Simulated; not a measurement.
# The MXene Nb2C1: bands and core levels, part 2 of 4

What would XPS and angle-resolved spectra of the MXene Nb2C1 look like?

DFT, PBE, plane-wave PAW, default files, scalar-relativistic (the session's first sound run).

So far, work function, upper face (eV): step 2 (relaxing the atoms) 4.53.

### Step 3. Layer-resolved bands, DOS and potential

The main run: bands along the zone's path, each state's share in the top and middle regions, the DOS and the planar potential. The cell holds 4 small cells, so the bands are unfolded.

The input, input.yaml:

```yaml
crystal:
  lattice:
    - [6.2368488777, 0.0, 0.0]
    - [-3.1184244388, 5.4012695676, 0.0]
    - [0.0, 0.0, 17.4]
  atoms:
    - { symbol: Nb, position: [0.3333333333, 0.6666666667, 0.5681783911] }
    - { symbol: Nb, position: [0.3333333333, 0.1666666667, 0.5681783911] }
    - { symbol: Nb, position: [0.8333333333, 0.6666666667, 0.5681783911] }
    - { symbol: Nb, position: [0.8333333333, 0.1666666667, 0.5681783911] }
    - { symbol: C, position: [0.1666666667, 0.3333333333, 0.5] }
    - { symbol: C, position: [0.1666666667, 0.8333333333, 0.5] }
    - { symbol: C, position: [0.6666666667, 0.3333333333, 0.5] }
    - { symbol: C, position: [0.6666666667, 0.8333333333, 0.5] }
    - { symbol: Nb, position: [0.0, 0.0, 0.4318216089] }
    - { symbol: Nb, position: [0.0, 0.5, 0.4318216089] }
    - { symbol: Nb, position: [0.5, 0.0, 0.4318216089] }
    - { symbol: Nb, position: [0.5, 0.5, 0.4318216089] }
kpoints:
  mp_grid: { grid: [6, 6, 1] }
scf:
  occupations: { method: fermi_dirac, width: 0.05 }
  n_extra_bands: 12
hamiltonian:
  xc: pbe
  pseudopotentials: { kind: paw }
output:
  forces: true
  write_potential: true
  volumetric_format: []
  dos:
    projected: true
    de: 0.05
    e_range: [-30, 12]
    method: { smearing: { sigma: 0.15, scheme: gaussian } }
  eigenstates:
    kpoints:
      - [-0.33333333, -0.33333333, 0.0]
      - [-0.375, -0.375, 0.0]
      - [-0.41666667, -0.41666667, 0.0]
      - [-0.45833333, -0.45833333, 0.0]
      - [0.5, 0.5, 0.0]
      - [0.45833333, 0.45833333, 0.0]
      # [... 29 more points ...]
      - [-0.25, 0.5, 0.0]
      - [-0.29166667, -0.41666667, 0.0]
    e_range: [-8.0, 4.0]
    unfold:
      supercell_matrix: [[2, 0, 0], [0, 2, 0], [0, 0, 1]]
      layers:
        axis: 3
        edges: [0.201936, 0.403086, 0.465517, 0.534483, 0.596913, 0.798063]
```

Launch:

```console
dft run input.yaml --threads 4 --pin off --max-ram 14336MiB --backend cpu --events-out ev --progress --plain --runs-dir out
```

Numbers of over 12 decimals in the logs are rounded to 6 here.

What it wrote:

```text
[...]
Crystal: 12 atoms, lattice volume = 586.152 Å³
Basis set: ecut = 420 eV, 11471 PW (Γ), exchange–correlation on 90×90×240 points (8 copies of the dense FFT grid, shifted against one another)
Bands: 72, of which v1, the nominal top of the filled ones, is band 60 counted from 1 (59 counted from 0)
Symmetry: 48 space group operations
[...]
k-points: 7 of 36
[...]
SCF iter   1: F=—  HF=-37418.256283 eV  |F-HF|=—  |Δ(HF+E_count)|=         —  Δρ=4.59e-3  dr2=1.22e-1  ethr=1.77e-3  ⟨swp⟩=8.4  Hψ=2263  notcnv=0  defer=2
[...]
SCF iter   8: F=-37418.241318 eV  HF=-37418.241318 eV  |F-HF|=2.49e-9  |Δ(HF+E_count)|=   5.93e-7  Δρ=2.08e-6  dr2=6.13e-8  ethr=8.33e-11  ⟨swp⟩=17.3  Hψ=4627  notcnv=0
SCF 1 converged in 8 iterations: F = -37418.241318 eV  dr2 = 6.13e-8
[...]
NSCF: frozen V_eff on 37 k-points
[...]
SCF converged after 8 iterations
Free energy (F): -37418.241318 eV
[...]
Internal energy: -37418.149205 eV  (E = F + TS)
E sigma→0 (E₀):  -37418.195262 eV
Entropy (-TS):   -0.092113 eV (-7.676 meV/atom)
Fermi energy:    1.915961 eV
[...]
--- Forces (eV/Å), atoms counted from 1 ---
  atom   1  Nb    -0.00000000     0.00000000    -0.00479630
  atom   2  Nb    -0.00000000     0.00000000    -0.00479630
  atom   3  Nb    -0.00000000     0.00000000    -0.00479630
  atom   4  Nb    -0.00000000     0.00000000    -0.00479630
  atom   5  C      0.00000000    -0.00000000    -0.00000000
  atom   6  C      0.00000000    -0.00000000    -0.00000000
  atom   7  C      0.00000000    -0.00000000    -0.00000000
  atom   8  C      0.00000000    -0.00000000    -0.00000000
  atom   9  Nb     0.00000000    -0.00000000     0.00479630
  atom  10  Nb     0.00000000    -0.00000000     0.00479630
  atom  11  Nb     0.00000000    -0.00000000     0.00479630
  atom  12  Nb     0.00000000    -0.00000000     0.00479630
  max |Σ_I F_I| component: 8.67e-18 eV/Å
--- Band table (eV; the first three rows and the last of 7) ---
  k-point 0: bands = [... 56 lower, 2.1329, 2.1329, 2.1329, 2.1479, 2.1479, 2.1479, 3.2308, 3.2308, ... 8 higher]
  k-point 1: bands = [... 56 lower, 1.8164, 1.9143, 1.9285, 1.9285, 1.9851, 1.9851, 3.0263, 3.1674, ... 8 higher]
  k-point 2: bands = [... 56 lower, 1.3531, 1.5083, 1.6211, 1.6211, 2.0098, 2.1285, 2.7017, 2.7017, ... 8 higher]
  k-point 6: bands = [... 56 lower, 1.0645, 1.6585, 1.6585, 1.6585, 1.7741, 1.7741, 1.7741, 2.4000, ... 8 higher]
```

The job ended after 27 s (4 threads of Arm Neoverse V1, shared host; peak memory 1.6 GiB; 1.8 min of CPU time).

This step gave:

```yaml
zero_of_energy: Fermi level
share_of_occupied_states_in_no_projected_shell: 0.0122 of the occupied states in the window
dos_at_the_fermi_level: 11.14 states/eV/cell
work_function_upper_face: 4.532 eV
work_function_lower_face: 4.532 eV
```

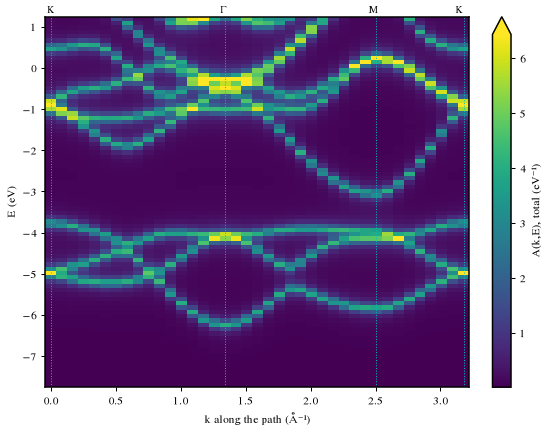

A(k,E), total over k along the path and E. Zero: Fermi level.

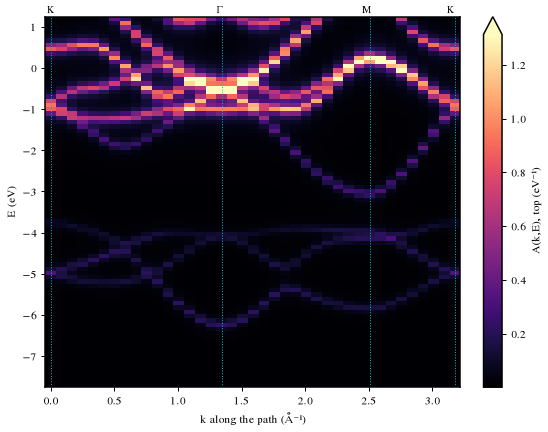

A(k,E), top over k along the path and E. Zero: Fermi level.

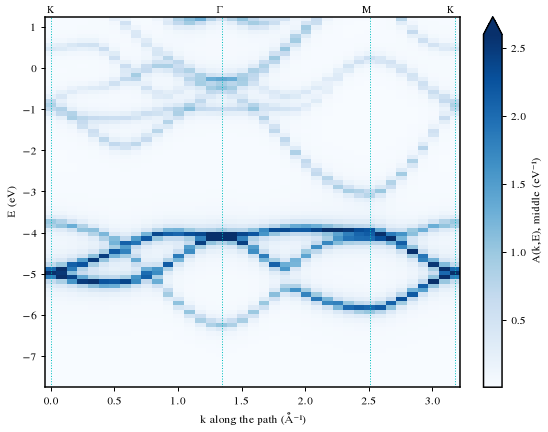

A(k,E), middle over k along the path and E. Zero: Fermi level.

Peaks of A(k,E) at the labelled points: for each region the eleven nearest the zero at most, each over 6 % of that point's highest, less those above the energy where the solved bands run out; weight and spread sum the levels within three half widths or 0.3 eV, so near peaks share levels. Peaks of the spectral function, the first 40 of 44 rows:

| point | weight on | E (eV) | A (1/eV) | weight near the peak | rms spread of levels (eV) |
| --- | --- | --- | --- | --- | --- |
| K | total | -4.98 | 7.96 | 2 | 0 |
| K | total | -3.78 | 3.982 | 1 | 0 |
| K | total | -1 | 5.604 | 3 | 0.078 |
| K | total | -0.86 | 8.707 | 3 | 0.078 |
| K | total | 0.48 | 4.033 | 1 | 0 |
| K | top | -4.98 | 0.327 | 0.082 | 0 |
| K | top | -3.78 | 0.1 | 0.025 | 0 |
| K | top | -1 | 0.863 | 0.418 | 0.082 |
| K | top | -0.86 | 1.124 | 0.418 | 0.082 |
| K | top | 0.48 | 0.936 | 0.234 | 0 |
| K | middle | -4.98 | 5.2 | 1.309 | 0 |
| K | middle | -3.78 | 1.299 | 0.324 | 0 |
| K | middle | -1 | 0.696 | 0.359 | 0.08 |
| K | middle | -0.86 | 1.022 | 0.359 | 0.08 |
| K | middle | 0.48 | 0.437 | 0.107 | 0 |
| Γ | total | -6.24 | 3.977 | 1 | 0 |
| Γ | total | -4.08 | 7.917 | 2 | 0 |
| Γ | total | -1.02 | 4.288 | 1 | 0 |
| Γ | total | -0.52 | 8.682 | 4 | 0.113 |
| Γ | total | -0.3 | 8.936 | 4 | 0.113 |
| Γ | top | -6.24 | 0.235 | 0.059 | 0 |
| Γ | top | -4.08 | 0.168 | 0.042 | 0 |
| Γ | top | -1.02 | 0.985 | 0.228 | 0 |
| Γ | top | -0.52 | 2.8 | 0.822 | 0.079 |
| Γ | middle | -6.24 | 1.014 | 0.254 | 0 |
| Γ | middle | -4.08 | 4.252 | 1.076 | 0 |
| Γ | middle | -1.02 | 0.602 | 0.14 | 0 |
| Γ | middle | -0.5 | 1.1 | 0.576 | 0.108 |
| Γ | middle | -0.3 | 1.468 | 0.576 | 0.108 |
| M | total | -5.84 | 3.995 | 1 | 0 |
| M | total | -4.14 | 4.763 | 2 | 0.085 |
| M | total | -3.98 | 4.766 | 2 | 0.085 |
| M | total | -3.06 | 4.002 | 1 | 0 |
| M | total | 0.22 | 7.886 | 2 | 0.007 |
| M | top | -5.84 | 0.154 | 0.038 | 0 |
| M | top | -4.14 | 0.197 | 0.081 | 0.084 |
| M | top | -3.98 | 0.192 | 0.081 | 0.084 |
| M | top | -3.06 | 0.301 | 0.075 | 0 |
| M | top | 0.22 | 2.072 | 0.526 | 0.007 |
| M | middle | -5.84 | 2.164 | 0.542 | 0 |

The DOS has structure finer than the step of the table below, so its rows give means over 1 eV, whole bins alone (the curve runs from -13.6 to 1.38 eV). Peaks (eV: height): total -11.0: 17.4, -4.0: 24.9, -0.4: 17.4, 1.3: 12.8; Nb 4d -4.0: 11.5, -0.4: 13.3, 0.6: 8.51, 1.3: 11.2; C 2p -5.3: 5.24, -4.0: 12.7; Nb 5s -11.2: 1.63, -5.3: 1.38, -0.7: 3.13; C 2s -11.0: 9.93.

* holds the states left over by the projection beside any projected weight of its own. DOS against E, zero at the Fermi level; means over each step; values in states/eV/cell:

| E (eV) | total | Nb 4d | C 2p | Nb 5s | C 2s | Nb 5p* |
| --- | --- | --- | --- | --- | --- | --- |
| -13 | 0 | 0 | 0 | 0 | 0 | 0 |
| -12 | 0.807 | 0.0511 | 0.00249 | 0.299 | 0.419 | 0.0351 |
| -11 | 7.19 | 2.01 | 0.0178 | 0.802 | 4.03 | 0.333 |
| -10 | 8.1e-5 | 3.0e-5 | 0 | 0 | 4.6e-5 | 3.7e-6 |
| -9 | 0 | 0 | 0 | 0 | 0 | 0 |
| -8 | 0 | 0 | 0 | 0 | 0 | 0 |
| -7 | 0.00104 | 4.2e-4 | 3.8e-4 | 2.4e-4 | 0 | 3.9e-6 |
| -6 | 3.49 | 1.40 | 1.50 | 0.502 | 0.00172 | 0.0820 |
| -5 | 8.27 | 3.40 | 3.84 | 0.782 | 0.0165 | 0.231 |
| -4 | 12.2 | 5.56 | 6.20 | 0.167 | 0.00351 | 0.298 |
| -3 | 1.99 | 1.91 | 0.0358 | 0.00885 | 0.00693 | 0.0261 |
| -2 | 4.55 | 4.31 | 0.117 | 0.0443 | 0.00830 | 0.0616 |
| -1 | 10.3 | 7.88 | 0.155 | 1.77 | 0.189 | 0.322 |
| 0 | 11.8 | 9.12 | 0.437 | 1.43 | 0.281 | 0.528 |

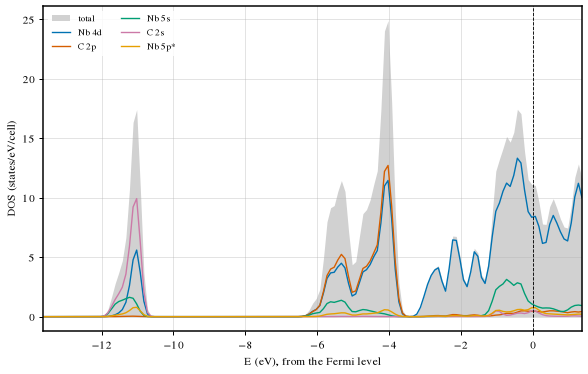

DOS against E.

This run's widths, added to any smearing of the DOS itself: Gaussian 0.3 eV, Lorentzian 0.05 eV plus 0.03 an eV of depth. Intensity against binding energy, zero at the Fermi level; values in % of the maximum within 13 eV:

| binding energy (eV) | 21.2 eV | 100 eV | 1486.7 eV | 8047.8 eV |
| --- | --- | --- | --- | --- |
| 0 | 33.8 | 8.80 | 40.2 | 34.4 |
| 2 | 30.6 | 2.97 | 34.1 | 16.2 |
| 4 | 93.1 | 65.0 | 55.7 | 27.8 |
| 6 | 15.2 | 11.2 | 10.6 | 13.4 |
| 8 | 0.581 | 0.963 | 0.598 | 0.680 |
| 10 | 1.12 | 5.39 | 2.33 | 2.98 |
| 12 | - | 13.1 | 5.09 | 9.85 |

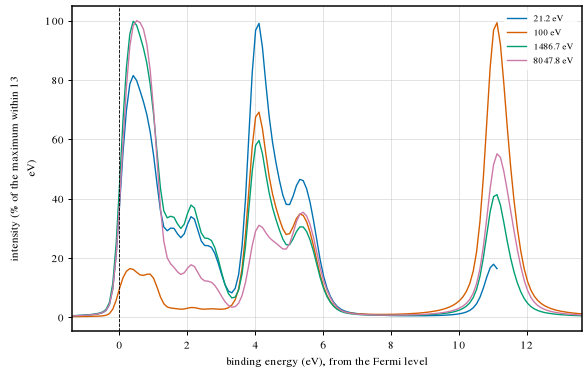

Intensity against binding energy.

Maxima picked by a test of local sharpness, so broad peaks and shoulders can be missing; peaks within 0.45 eV of a curve's cut are left out. Valence peaks, by row:

| photon energy (eV) | binding energy (eV) | height (% of the maximum within 13 eV) | main shell | its share (%) |
| --- | --- | --- | --- | --- |
| 21.2 | 5.35 | 46.69 | Nb 4d | 50.13 |
| 21.2 | 4.1 | 100 | Nb 4d | 51.01 |
| 21.2 | 2.15 | 34.16 | Nb 4d | 96.58 |
| 21.2 | 1.55 | 30.26 | Nb 4d | 96.95 |
| 21.2 | 0.45 | 81.51 | Nb 4d | 96.55 |
| 100 | 11.1 | 100 | C 2s | 97.73 |
| 100 | 5.35 | 34.92 | C 2p | 91.05 |
| 100 | 4.1 | 69.78 | C 2p | 96.25 |
| 100 | 0.9 | 14.64 | C 2s | 44.99 |
| 100 | 0.35 | 16.45 | C 2s | 36.69 |
| 1487 | 11.1 | 41.72 | C 2s | 52.36 |
| 1487 | 5.35 | 30.65 | Nb 4d | 87.28 |
| 1487 | 4.1 | 60.07 | Nb 4d | 97.05 |
| 1487 | 2.15 | 38.1 | Nb 4d | 98.97 |
| 1487 | 1.55 | 34.19 | Nb 4d | 98.05 |
| 1487 | 0.45 | 100 | Nb 4d | 89.94 |
| 8048 | 11.15 | 55.35 | C 2s | 49.56 |
| 8048 | 5.4 | 35.47 | Nb 5s | 66.05 |
| 8048 | 4.15 | 31.07 | Nb 4d | 77.59 |
| 8048 | 2.15 | 17.78 | Nb 4d | 89.31 |
| 8048 | 0.55 | 100 | Nb 5s | 60.56 |

From the Fermi level. The planar mean, electrostatic potential by z:

| z (Å) | planar mean, electrostatic potential (eV) |
| --- | --- |
| 0 | 4.53 |
| 1 | 4.53 |
| 2 | 4.53 |
| 3 | 4.53 |
| 4 | 4.51 |
| 5 | 4.30 |
| 6 | 2.53 |
| 7 | -11.8 |
| 8 | -13.9 |
| 9 | -10.1 |
| 10 | -19.6 |
| 11 | -0.0426 |
| 12 | 3.98 |
| 13 | 4.47 |
| 14 | 4.53 |
| 15 | 4.53 |
| 16 | 4.53 |
| 17 | 4.53 |

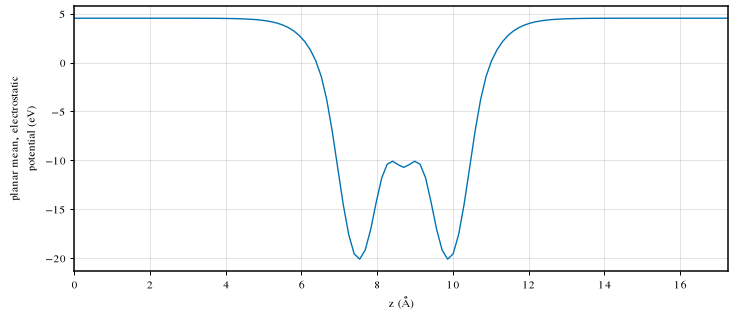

Planar mean, electrostatic potential against z.

The intensity has structure finer than the step of the table below, so its rows give means over 1 eV, whole bins alone (the curve runs from -13.6 to 1.38 eV). Peaks (eV: height): Nb L-beta2 -0.7: 100.0; C K -4.1: 99.2; C K, E along x -5.3: 58.0, -4.1: 86.4; C K, E along y -5.3: 58.0, -4.1: 86.4; C K, E along z -4.1: 125.

Shapes are the site's partial DOS without matrix elements, which overweights lines from ligand s bands. The intensity by emission energy less the core level's binding energy, zero at the Fermi level; means over each step; values in % of the unpolarised maximum:

| emission energy less the core level's binding energy (eV) | Nb L-beta2 | C K | C K, E along x | C K, E along y | C K, E along z |
| --- | --- | --- | --- | --- | --- |
| -13 | 4.50 | 0.0839 | 0.0882 | 0.0882 | 0.0751 |
| -12 | 9.26 | 0.158 | 0.189 | 0.189 | 0.0973 |
| -11 | 14.1 | 0.294 | 0.375 | 0.375 | 0.132 |
| -10 | 9.70 | 0.211 | 0.223 | 0.223 | 0.187 |
| -9 | 7.44 | 0.311 | 0.321 | 0.321 | 0.290 |
| -8 | 9.04 | 0.563 | 0.581 | 0.581 | 0.528 |
| -7 | 15.4 | 1.57 | 1.54 | 1.54 | 1.62 |
| -6 | 32.6 | 19.6 | 21.1 | 21.1 | 16.7 |
| -5 | 54.8 | 46.9 | 53.0 | 53.0 | 34.6 |
| -4 | 64.3 | 67.6 | 59.4 | 59.4 | 84.0 |
| -3 | 60.6 | 4.72 | 4.15 | 4.15 | 5.84 |
| -2 | 75.3 | 2.27 | 1.90 | 1.90 | 3.00 |
| -1 | 95.2 | 2.46 | 2.14 | 2.14 | 3.10 |
| 0 | 73.4 | 2.82 | 2.00 | 2.00 | 4.06 |

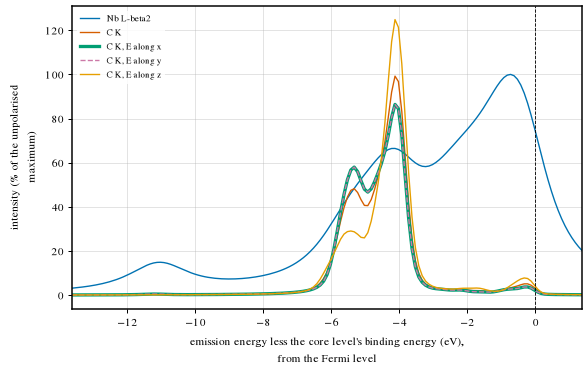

Intensity against emission energy less the core level's binding energy.

The spectra weight each projected shell by its atomic cross section (Dirac–Hartree–Slater) and angular factor, for linear light with the analyser at 0° from the polarisation. Broadening, on top of any smearing of the DOS itself: a Gaussian of 0.3 eV and a Lorentzian of 0.05 eV plus 0.03 times the binding energy (full widths), Fermi edge at 300 K. Each atom is damped by exp[−depth/(λ cos θ)], θ = 0° from the normal, λ from the universal curve. Curves are cut 10 eV under the photon energy, above any shell that the free atom's threshold puts out of reach, or at the lower edge of the window: 11.2 eV at 21.2 eV, 13.7 eV at 100 eV, 13.7 eV at 1486.7 eV and 13.7 eV at 8047.8 eV. A star in tables and legends marks shells that hold the states left over by the projection (1.2 % of the filled ones), a stand-in for orbitals that the files don't project on. Dipole terms alone, which is rough above 3 keV; no background, satellites or final-state effects.

How the area divides among the shells (%):

| shell | 21.2 eV | 100 eV | 1486.7 eV | 8047.8 eV |
| --- | --- | --- | --- | --- |
| Nb 5s | 0.1 | 4.2 | 6.0 | 46.8 |
| Nb 5p* | 0.1 | 0.1 | 0.6 | 1.7 |
| Nb 4d | 73.6 | 3.7 | 84.8 | 39.6 |
| C 2s | 1.8 | 48.7 | 8.4 | 11.9 |
| C 2p | 24.5 | 43.4 | 0.3 | 0.1 |

Cross sections used, in Mb an electron:

| shell | 21.2 eV | 100 eV | 1486.7 eV | 8047.8 eV |
| --- | --- | --- | --- | --- |
| Nb 5s | 0.024 | 0.014 | 2.0e-4 | 7.0e-6 |
| Nb 5p* | 0.084 | 0.0028 | 7.2e-5 | 1.1e-6 |
| Nb 4d | 5.1 | 0.023 | 6.5e-4 | 1.8e-6 |
| C 2s | 0.58 | 0.18 | 3.1e-4 | 2.0e-6 |
| C 2p | 2.7 | 0.079 | 9.8e-6 | 1.2e-8 |

Regions along c: top from 10.4 to 13.9 Å, middle from 8.1 to 9.3 Å.

States with weight above 0.08 nearest the zero at K of the zone, within the window kept, -6.2 to 1.2 eV (levels that the program groups as degenerate share a row):

| E (eV) | weight, total | weight, top | weight, middle |
| --- | --- | --- | --- |
| -4.98 | 2.00 | 0.08 | 1.31 |
| -3.77 | 1.00 | 0.03 | 0.32 |
| -1.02 | 1.00 | 0.17 | 0.13 |
| -0.85 | 2.00 | 0.25 | 0.23 |
| 0.48 | 1.00 | 0.23 | 0.11 |

States with weight above 0.08 nearest the zero at Γ of the zone, within the window kept, -6.2 to 1.2 eV (levels that the program groups as degenerate share a row):

| E (eV) | weight, total | weight, top | weight, middle |
| --- | --- | --- | --- |
| -6.24 | 1.00 | 0.06 | 0.25 |
| -4.09 | 2.00 | 0.04 | 1.08 |
| -1.02 | 1.00 | 0.23 | 0.14 |
| -0.53 | 1.00 | 0.41 | 0.07 |
| -0.50 | 1.00 | 0.30 | 0.17 |
| -0.29 | 2.00 | 0.11 | 0.34 |

States with weight above 0.08 nearest the zero at M of the zone, within the window kept, -6.2 to 1.2 eV (levels that the program groups as degenerate share a row):

| E (eV) | weight, total | weight, top | weight, middle |
| --- | --- | --- | --- |
| -5.84 | 1.00 | 0.04 | 0.54 |
| -4.15 | 1.00 | 0.04 | 0.38 |
| -3.98 | 1.00 | 0.04 | 0.65 |
| -3.05 | 1.00 | 0.07 | 0.24 |
| 0.22 | 1.00 | 0.26 | 0.08 |
| 0.23 | 1.00 | 0.27 | 0.07 |

The largest force component on a free atom is 0.005 eV/Å, so the atoms are at rest for these settings too. At the Fermi level the DOS is 11.14 states/eV a cell, and on the broadened curves Nb 4d holds 75 % of the total there.

(Part 2 of 4 ends here.)

[Logs are printed without paths, hosts, clocks, repeated set-up lines and the standing remarks that a program may print on its own settings, such as how far it seeks lower states.]

[Hosts, paths, dates, database ids (printed as entryN), source tags and the programs' standing remarks are cut or masked in the printed files.]

[Maps of the electrostatic potential energy from the program leave out the sawtooth potential of an applied field or a dipole correction, so their vacuum need not be flat; work functions include it.]
